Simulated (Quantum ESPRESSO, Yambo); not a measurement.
# Quasiparticle gap of PbO2 (1T monolayer) in Yambo, part 2 of 2

Aim: the G0W0 gap of PbO2 (1T monolayer) on PBE, step by step.

Quantum ESPRESSO 7.5 and Yambo 5.3.0; PBE and many-body steps on it, plane waves. Known limits of the many-body steps: not at the basis limit; no spin-orbit coupling.

So far. Step 3 (Bands along the symmetry lines): The gap is 1.242 eV, as in the run before at this level. Step 4 (Empty states on the mesh, 9×9×1 mesh, 292 bands): On this mesh the gap is 1.245 eV.

### 5. Conversion and set-up

This step: Yambo 5.3.0; conversion and set-up on PBE, plane waves, norm-conserving pseudopotentials.

The states are converted to the many-body program's format and the q mesh is built.

Command:

```bash
$ (cd o/x.save; p2y > p2y.log; mv SAVE ../..); yambo > setup.log
```

What it wrote:

```text
 Yambo, version 5.3.0

 [02] CORE Variables Setup
 =========================

  [02.01] Unit cells
  ==================

  Cell kind             :  HCP
  Atoms in the cell     :  Pb  O
  number of Pb atoms    :  1
  number of O  atoms    :  2

  List of atomic masses
  Mass of Pb    :  207.2000
  Mass of O     :  15.99900

  List of atomic coordinates    : [cc]
  Pb1       :   0.00000   0.00000  13.22808  order 1
  O1       : -0.51226E-09   3.7330       15.240      order 2
  O2       :   3.23285   1.86649  11.21637  order 3

  Alat factors          :   6.46570   5.59946  26.45617 [a.u.]
  Direct lattice volume :  957.8295 [a.u.]
  Direct lattice vectors:  A[ 1 ]  A[ 2 ]  A[ 3 ]
   A[ 1 ]:   1.0000      0.67497E-10   0.0000      [iru]
    6.4657      0.37795E-09   0.0000      [cc]
   A[ 2 ]: -0.500000  1.000000  0.000000  [iru]
  -3.232848  5.599458  0.000000  [cc]
   A[ 3 ]:  0.000000  0.000000  1.000000  [iru]
    0.00000   0.00000  26.45617  [cc]

  Recip. lattice volume :  0.258971 [a.u.]
  Recip. lattice vectors:  B[ 1 ]  B[ 2 ]  B[ 3 ]
   B[ 1 ]:  1.000000  0.500000  0.000000  [iku]
   0.971772  0.561053 -0.000000  [cc]
   B[ 2 ]: -0.67497E-10   1.0000       0.0000      [iku]
  -0.65591E-10   1.1221       0.0000      [cc]
   B[ 3 ]:  0.000000  0.000000  1.000000  [iku]
   0.000000 -0.000000  0.237494  [cc]

  [02.02] Symmetries
  ==================

  Inversion symmetry    : yes
  Spatial inversion     : yes
  Inversion index       :   7
  K-space Time-reversal : no
  Magnetic symmetries   : no
  Group table correct   : yes
  Symmetries units      :  [cc]

   [S  1]:   1.0000      0.88564E-27   0.0000     -0.15541E-15   1.0000       0.0000       0.0000       0.0000       1.0000
   [S  2]:   1.0000      0.11691E-09   0.0000      0.10124E-09  -1.0000       0.0000       0.0000       0.0000      -1.0000
   [S  3]: -0.500000  0.866025  0.000000 -0.866025 -0.500000  0.000000  0.000000  0.000000  1.000000
[...]
[S 11]:  0.500000  0.866025  0.000000  0.866025 -0.500000  0.000000  0.000000  0.000000  1.000000
   [S 12]:  0.500000 -0.866025  0.000000 -0.866025 -0.500000  0.000000  0.000000  0.000000  1.000000

  [02.03] Reciprocal space
  ========================

  nG shells         :   3979
  nG charge         :   85605
  nG WFs            :  13085
  nC WFs            :  10768
  G-vecs. in first 80 shells:  [ Number ]
     1    3    5    7    9   15   27   29   41
    53   55   67   79   81   93   95  101  113
   125  137  149  151  163  175  181  193  205
[...]
787   799   823   835   847   849   873   885
  ...
  Shell energy in first 80 shells:  [ mHa ]
[...]
5301.09      5338.42      5395.66      5422.19      5527.54      5666.05      5694.25      5778.86      5788.81
    5919.86      5930.65      5949.73      6117.28      6157.10      6211.84      6345.39      6371.09      6579.29
[...]
WF components:  10669
  K [ 3]         [rlu]:  0.80662E-26  0.22222       0.0000
         WF components:  10665
[...]
K [ 8]         [rlu]:  0.111111  0.333333  0.000000
[...]
K [ 9]         [rlu]:  0.111111  0.444444  0.000000
[...]
K [10]         [rlu]:  0.222222  0.222222  0.000000
[...]
K [11]         [rlu]:  0.222222  0.333333  0.000000
         WF components:  10768
  K [12]         [rlu]:  0.333333  0.333333  0.000000
         WF components:  10731

  [02.05] Energies & Occupations
  ==============================

  [X] === General ===
  [X] Electronic Temperature                        :  0.000000  0.000000 [eV K]
  [X] Bosonic    Temperature                        :  0.000000  0.000000 [eV K]
  [X] Finite Temperature mode                       : no
  [X] El. density                                   :  0.23955E+24 [cm-3]
  [X] Fermi Level                                   : -2.832903 [eV]

  [X] === Gaps and Widths ===
  [X] Conduction Band Min                           :  1.245266 [eV]
  [X] Valence Band Max                              :  0.000000 [eV]
  [X] Filled Bands                                  :  17
  [X] Empty Bands                                   :   18  292
  [X] Direct Gap                                    :  1.603029 [eV]
  [X] Direct Gap localized at k                     :  1
  [X] Indirect Gap                                  :  1.245266 [eV]
  [X] Indirect Gap between kpts                     :  11   1
  [X] Last valence band width                       :  0.357763 [eV]
  [X] 1st conduction band width                     :  2.439763 [eV]

  E @ K [ 1]:  [eV]
  -137.7415  -79.4898  -79.4247  -79.4247  -17.5608  -15.8134  -15.1551  -15.1551
[...]
occ @ K [ 1]
[...]
E @ K [ 2]:  [eV]
[...]
occ @ K [ 2]
[...]
E @ K [ 3]:  [eV]
[...]
occ @ K [ 3]
[...]
E @ K [ 8]:  [eV]
[...]
occ @ K [ 8]
[...]
E @ K [ 9]:  [eV]
[...]
occ @ K [ 9]
[...]
E @ K [10]:  [eV]
[...]
occ @ K [10]
[...]
E @ K [11]:  [eV]
[...]
occ @ K [11]
[...]
E @ K [12]:  [eV]
[...]
occ @ K [12]
[...]
0.000000  0.000000  0.000000  0.000000  0.000000  0.000000  0.000000  0.000000
   0.000000  0.000000  0.000000  0.000000  0.000000  0.000000  0.000000  0.000000

 [03] Transferred momenta grid and indexing
 ==========================================

 IBZ Q-points                                      :  12
 BZ  Q-points                                      :   81

 K/Q-points units:
 rlu = crystal or reduced units; cc = cartesian coordinates; iku = interal k-units

 Q [ 1]         [rlu]:  0.000000  0.000000  0.000000
 Q [ 2]         [rlu]: -0.19939E-16  0.11111       0.0000
 Q [ 3]         [rlu]: -0.39878E-16  0.22222       0.0000
[...]
Q [ 8]         [rlu]:  0.111111  0.333333  0.000000
 Q [ 9]         [rlu]:  0.111111  0.444444  0.000000
 Q [10]         [rlu]:  0.222222  0.222222  0.000000
 Q [11]         [rlu]:  0.222222  0.333333  0.000000
 Q [12]         [rlu]:  0.333333  0.333333  0.000000

  [03.01] X indexes
  =================

   [03.01.01] Sigma indexes
   ========================

 [06] Game Over & Game summary
```

### 6. Screening and self-energy, 9×9×1 mesh, 144 bands, screening to 142.9 eV

Now the one-shot GW correction: screening in the RPA, then the self-energy of the levels asked for.

This step: G0W0 on PBE, plane waves, norm-conserving pseudopotentials.

File gw2.in:

```
HF_and_locXC
gw0
dyson
ppa
em1d
rim_cut
rim_w
RandQpts= 3000000
RandGvec= 100 RL
CUTGeo= "slab z"
RandGvecW= 9 RL
EXXRLvcs= 76 Ry
VXCRLvcs= 304 Ry
Chimod= "HARTREE"
% BndsRnXp
 1 | 144 |
%
NGsBlkXp= 10.5 Ry
% LongDrXp
 1 | 1 | 0 |
%
% GbndRnge
 1 | 144 |
%
DysSolver= "n"
ExtendOut
PPAPntXp= 27.21138 eV
% QPkrange
 11 | 11 | 16 | 19 |
 1 | 1 | 16 | 19 |
%
```

Command:

```bash
$ OMP_NUM_THREADS=1 mpirun -n 4 yambo -F gw2.in -J gw2 -C gw2 > gw2.log
```

What it wrote:

```text
 Yambo, version 5.3.0

 [02] CORE Variables Setup
 =========================

  [... cell, symmetries and grids as in the set-up ...]

  [02.05] Energies & Occupations
  ==============================

  [X] === General ===
  [X] Electronic Temperature                        :  0.000000  0.000000 [eV K]
  [X] Bosonic    Temperature                        :  0.000000  0.000000 [eV K]
  [X] Finite Temperature mode                       : no
  [X] El. density                                   :  0.23955E+24 [cm-3]
  [X] Fermi Level                                   : -2.832903 [eV]

  [X] === Gaps and Widths ===
  [X] Conduction Band Min                           :  1.245266 [eV]
  [X] Valence Band Max                              :  0.000000 [eV]
  [X] Filled Bands                                  :  17
  [X] Empty Bands                                   :   18  292
  [X] Direct Gap                                    :  1.603029 [eV]
  [X] Direct Gap localized at k                     :  1
  [X] Indirect Gap                                  :  1.245266 [eV]
  [X] Indirect Gap between kpts                     :  11   1
  [X] Last valence band width                       :  0.357763 [eV]
  [X] 1st conduction band width                     :  2.439763 [eV]

 [03] Transferred momenta grid and indexing
 ==========================================

 IBZ Q-points                                      :  12
 BZ  Q-points                                      :   81

 K/Q-points units:
 rlu = crystal or reduced units; cc = cartesian coordinates; iku = interal k-units

 Q [ 1]         [rlu]:  0.000000  0.000000  0.000000
 Q [ 2]         [rlu]: -0.19939E-16  0.11111       0.0000
 Q [ 3]         [rlu]: -0.39878E-16  0.22222       0.0000
 Q [ 4]         [rlu]: -0.59817E-16  0.33333       0.0000
 Q [ 5]         [rlu]: -0.79755E-16  0.44444       0.0000
 Q [ 6]         [rlu]:  0.111111  0.111111  0.000000
 Q [ 7]         [rlu]:  0.111111  0.222222  0.000000
 Q [ 8]         [rlu]:  0.111111  0.333333  0.000000
 Q [ 9]         [rlu]:  0.111111  0.444444  0.000000
 Q [10]         [rlu]:  0.222222  0.222222  0.000000
 Q [11]         [rlu]:  0.222222  0.333333  0.000000
 Q [12]         [rlu]:  0.333333  0.333333  0.000000

 [04] Coloumb potential Random Integration (RIM)
 ===============================================

 Performing RIM of v_slab

  [04.01] RIM initialization
  ==========================

  * Diagonal components only detected *

  8 x (sBL volume)        :  0.025577 [a.u.]
  sBZ random points       :  3000000
  Points outside the sBZ  :  24000829
  RL volume               :  0.258971 [a.u.]
  Integrated volume       :  0.258962 [a.u.]

  [04.02] RIM integrals
  =====================

  Gamma point sphere radius             :  0.029275 [a.u.]
  Points outside the sphere             :  2398884
  [Int_sBZ(q=0) 1/q^2]*(Vol_sBZ)^(-1/3) =:  7.175658
                                 should be <:  7.795600

  Summary of Coulomb integrals for non-metallic bands |Q|[au] RIM/Bare

  Q [1] 0.100000E-4 0.920475 * Q [2] 0.124678 0.875312
  Q [6] 0.215949 0.976526 * Q [3] 0.249357 0.990723
  Q [7] 0.329868 1.005229 * Q [4] 0.374035 1.007390
  Q [10] 0.431899 1.007935 * Q [8] 0.449535 1.007809
  Q [5] 0.498714 1.007195 * Q [11] 0.543461 1.006523
  Q [9] 0.571348 1.006069 * Q [12] 0.647848 1.004968
  Non-periodic chartesian directions : none
  Optical renormalization            :  26.45617 [au]
  Polarizability dimension           : length

 [05] Coloumb potential CutOffslab
 =================================

 Cut directionsZ
 Slab Cutoff:Z
 Symmetry test passed : yes

 [WARNING] [Xp] User bands 1-144 break level degeneracy

 [06] Dipoles
 ============

  [06.01] Setup: observables and procedures
  =========================================

  [WARNING] [x,Vnl] slows the Dipoles computation. To neglect it rename the ns.kb_pp file

 [07] Dynamic Dielectric Matrix (PPA)
 ====================================

 [WR./gw2//ndb.pp]---------------------------------------------------------------
  Brillouin Zone Q/K grids (IBZ/BZ)                :   12   81   12   81
  RL vectors                                       :  13099 [WF]
  Coulomb cutoff potential                         : slab z
  Electronic Temperature                           :  0.000000 [K]
  Bosonic    Temperature                           :  0.000000 [K]
  PPA    diel. fun.  energies                      : Perdew, Burke & Ernzerhof(X)+Perdew, Burke & Ernzerhof(C)
  wavefunctions                                    : Perdew, Burke & Ernzerhof(X)+Perdew, Burke & Ernzerhof(C)
  Global Gauge                                     : length
  X matrix size                                    :   549
  X band range                                     :    1  144
  X e/h energy range                               : -1.000000 -1.000000 [eV]
  X Time ordering                                  : R
  X Hxc Kernel                                     : HARTREE
  X Drude frequency                                :  0.000000  0.000000
  X poles                                          :  100.0000 [o/o]
  RL vectors in the sum                            :  13099
  [r,Vnl] included                                 : yes
  Field direction                                  :  0.707107E-5  0.707107E-5   0.00000
  BZ energy Double Grid                            : no
  BZ energy DbGd points                            : 0
  BZ Q point size factor                           : -1.000000
  X Optical Averaged directions                    : none

 [08] Local Exchange-Correlation + Non-Local Fock
 ================================================

 [VXC] Plane waves :   85605
 [EXS] Plane waves :  10627

 QP @ state[ 1 ] K range:  1  1
 QP @ state[ 1 ] b range:  16  19
 QP @ state[ 2 ] K range:  11  11
 QP @ state[ 2 ] b range:  16  19

 [xc] Functional : Perdew, Burke & Ernzerhof(X)+Perdew, Burke & Ernzerhof(C)
 [xc] LIBXC used to calculate xc functional
  PP Number of Atomic Species                      :  2
  NLCC RL compoments                               :   85605
  PP Number of Atomic Species                      :  2
  NLCC RL compoments                               :   85605

 [xc] E_xc :  -22.91157 [Ha]
      E_xc :  -45.82313 [Ry]

  Local XC kind (lXC) : Perdew, Burke & Ernzerhof(X)+Perdew, Burke & Ernzerhof(C)
  Non-Local XC kind (nlXC) : Hartree-Fock

  Corrections @ K [1] :  [eV]
 <16|nlXC|16> = -24.60408  0.50286E-17 <16|lXC|16> = -20.20683  0.000000
 <17|nlXC|17> = -24.60408  0.63625E-17 <17|lXC|17> = -20.20683  0.37763E-15
 <18|nlXC|18> = -15.66256  0.33404E-17 <18|lXC|18> = -17.10195 -0.56645E-15
 <19|nlXC|19> = -7.811695  0.34811E-18 <19|lXC|19> = -11.71536  0.000000

  Corrections @ K [11] :  [eV]
 <16|nlXC|16> = -24.47408 -0.56080E-17 <16|lXC|16> = -19.42347  0.37763E-15
 <17|nlXC|17> = -24.87417 -0.21008E-16 <17|lXC|17> = -19.61233  0.94408E-16
 <18|nlXC|18> = -15.40106  0.22291E-17 <18|lXC|18> = -19.48612  0.47204E-16
 <19|nlXC|19> = -8.182068  0.92557E-18 <19|lXC|19> = -13.32882 -0.59005E-17

 [09] Dyson equation: Newton solver
 ==================================

  [09.01] RIM-W interpolation
  ===========================

  [WARNING] RIM-W works only for 2D semiconductors with slab cutoff
  Found compatible q grid: 2D
  q_min[ 1 ]:  0.11111      0.75083E-12   0.0000     [rlu]
   0.111111  0.055556  0.000000 [iku]
  q_min[ 2 ]:  0.20096E-11  0.11111       0.0000     [rlu]
  -0.54901E-11  0.11111       0.0000     [iku]
  G-vectors :   9
  G-vectors loaded:   61
  Number of interpolated frequencies:  2

  Evaluating coefficients q = 0
  Evaluating coefficients q = 0

  [09.02] RIM-W integrals
  =======================

  8 x (sBL volume)        :  0.025577 [a.u.]
  sBZ random points       :  3000000
  Points outside the sBZ  :  24000829
  RL volume               :  0.258971 [a.u.]
  Integrated volume       :  0.258962 [a.u.]

  [09.03] RIM integrals
  =====================

  Comparison between head Wc = W - v averages: < Wc > [au] RIM-W/RIM

   < -Wc [Q = 1] > 0.159731E-1 0.128600E-4 * < -Wc [Q = 2] > 0.004255 0.004157
   < -Wc [Q = 3] > 0.976019E-3 0.963754E-3 * < -Wc [Q = 4] > 0.357587E-3 0.354319E-3
   < -Wc [Q = 5] > 0.166328E-3 0.165271E-3 * < -Wc [Q = 6] > 0.001364 0.001344
   < -Wc [Q = 7] > 0.494482E-3 0.489783E-3 * < -Wc [Q = 8] > 0.221313E-3 0.219891E-3
   < -Wc [Q = 9] > 0.114657E-3 0.114136E-3 * < -Wc [Q = 10] > 0.247394E-3 0.245874E-3
   < -Wc [Q = 11] > 0.132980E-3 0.132429E-3 * < -Wc [Q = 12] > 0.811701E-4 0.809346E-4

  Comparison between head Wc = W - v averages: < Wc > [au] RIM-W/RIM

   < -Wc [G = 1,G`=0] > 0.159731E-1 0.128600E-4 * < -Wc [G = 2,G`=0] >-0.962716E-3  0.00000
   < -Wc [G = 3,G`=0] >-0.962744E-3  0.00000 * < -Wc [G = 4,G`=0] > 0.289177E-4  0.00000
   < -Wc [G = 5,G`=0] > 0.289205E-4  0.00000 * < -Wc [G = 6,G`=0] > 0.255670E-4  0.00000
   < -Wc [G = 7,G`=0] > 0.255619E-4  0.00000 * < -Wc [G = 8,G`=0] >-0.883033E-5  0.00000
   < -Wc [G = 9,G`=0] >-0.883001E-5  0.00000

 [10] G0W0 (W PPA)
 =================

 [  GW  ] Bands range     :    1  144
 [GW/PPA] G damping       :  0.100000 [eV]

 QP @ state[ 1 ] K range:  1  1
 QP @ state[ 1 ] b range:  16  19
 QP @ state[ 2 ] K range:  11  11
 QP @ state[ 2 ] b range:  16  19

  Sc/G bands                                       :    1  144
  Sc/G damping                                     :  0.100000 ev
  Sc bands terminator                              : no
  Sx RL components                                 :  10627

  QP @ state[ 1 ] K range                          :  1  1
  QP @ state[ 1 ] b range                          :  16  19
  QP @ state[ 2 ] K range                          :  11  11
  QP @ state[ 2 ] b range                          :  16  19
  GF energies kind                                 : Perdew, Burke & Ernzerhof(X)+Perdew, Burke & Ernzerhof(C)
  GF WF`s kind                                     : Perdew, Burke & Ernzerhof(X)+Perdew, Burke & Ernzerhof(C)
  Xs energies kind                                 : Perdew, Burke & Ernzerhof(X)+Perdew, Burke & Ernzerhof(C)
  Xs WF`s kind                                     : Perdew, Burke & Ernzerhof(X)+Perdew, Burke & Ernzerhof(C)

 [14] Game Over & Game summary
```

Numbers from this step:

```
G0W0 gap on the points computed              : 2.730 eV
starting gap on the mesh                     : 1.245 eV
k of the valence top                         : 0.2222, 0.3333, 0
k of the conduction bottom                   : 0, 0, 0
least direct G0W0 gap on the computed points : 2.988 eV
Z at the valence top                         : 0.7289
Z at the conduction bottom                   : 0.7758
```

The gap on the mesh goes from 1.25 eV to 2.73 eV, a correction of +1.48 eV.

Limits: finite bands, cutoff and mesh; no spin-orbit coupling. v1 is the top filled band, c1 the lowest empty one. The levels before and after the correction (eV, zero at the valence-band top of each column):

```tsv
	conduction bottom	valence top
Kohn-Sham	1.25	0.00
G0W0	2.73	0.00
```

```tsv
	level	energy (eV)
Kohn-Sham	Γ v2-v1	-0.358
Kohn-Sham	Γ c1	1.245
Kohn-Sham	Γ c2	5.163
Kohn-Sham	(0.222 0.333 0) v2	-0.215
Kohn-Sham	(0.222 0.333 0) v1	0.000
Kohn-Sham	(0.222 0.333 0) c1	3.537
Kohn-Sham	(0.222 0.333 0) c2	7.961
G0W0	Γ v2-v1	-0.258
G0W0	Γ c1	2.730
G0W0	Γ c2	6.396
G0W0	(0.222 0.333 0) v2	-0.224
G0W0	(0.222 0.333 0) v1	0.000
G0W0	(0.222 0.333 0) c1	5.652
G0W0	(0.222 0.333 0) c2	9.531
```

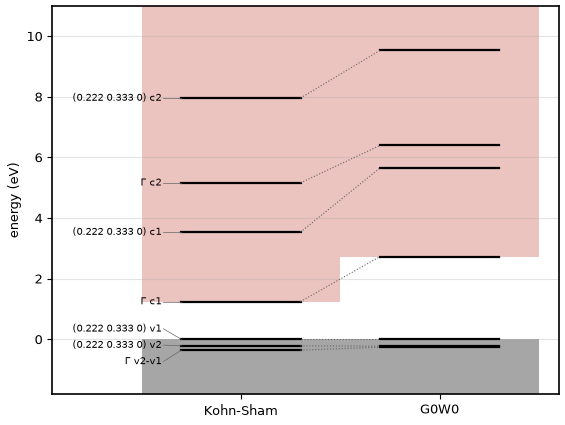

Levels before and after the correction. Shaded: valence and conduction bands.

### 7. Where the time went

Times are wall times on the hardware named with each run, good to a factor of about two.

```tsv
step	time	memory (GiB)
ground state	15 s	0.48
bands along the symmetry lines	6.5 s	0.37
empty states on the mesh	1.7 min	1.3
```

### 8. What came out

* PBE gap: 1.24 eV, indirect
* G0W0 gap on the mesh: 2.73 eV
* GW settings: 9×9×1 mesh, 144 bands, screening to 142.9 eV, Godby-Needs plasmon pole
* known limits: not at the basis limit; no spin-orbit coupling

What this shows: G0W0 moves the gap on the mesh from 1.25 eV to 2.73 eV (+1.48 eV), with Z of 0.73 and 0.78 at the edges. Only 2 of the mesh's irreducible points were corrected, so a valley elsewhere could overtake. The dearest step here is «screening and self-energy». Bands and cutoff are finite, so the gap is not at the basis limit. The miss can reach some tenths of an eV and take either sign; the mesh is an error of its own. In the G0W0 run levels were corrected at 2 k points alone, so a gap called «on the mesh» is the least over those, and an edge elsewhere would be missed. Where an edge is built on 6p states of lead, bismuth or thallium, scalar-relativistic gaps usually stand too wide, by a few tenths to over one eV. The many-body steps are scalar-relativistic: spin-orbit coupling is not in them.

[Paths, hosts, dates, memory and timing lines, banners, echoed tables and standing remarks are left out of the program output.]

[Logs are printed without paths, hosts, clocks, repeated set-up lines and the standing remarks that a program may print on its own settings, such as how far it seeks lower states.]

[Runs of the session that timed out or met a known fault of the program may be left out.]

[Hosts, paths, dates, database ids (printed as entryN), source tags and the programs' standing remarks are cut or masked in the printed files.]
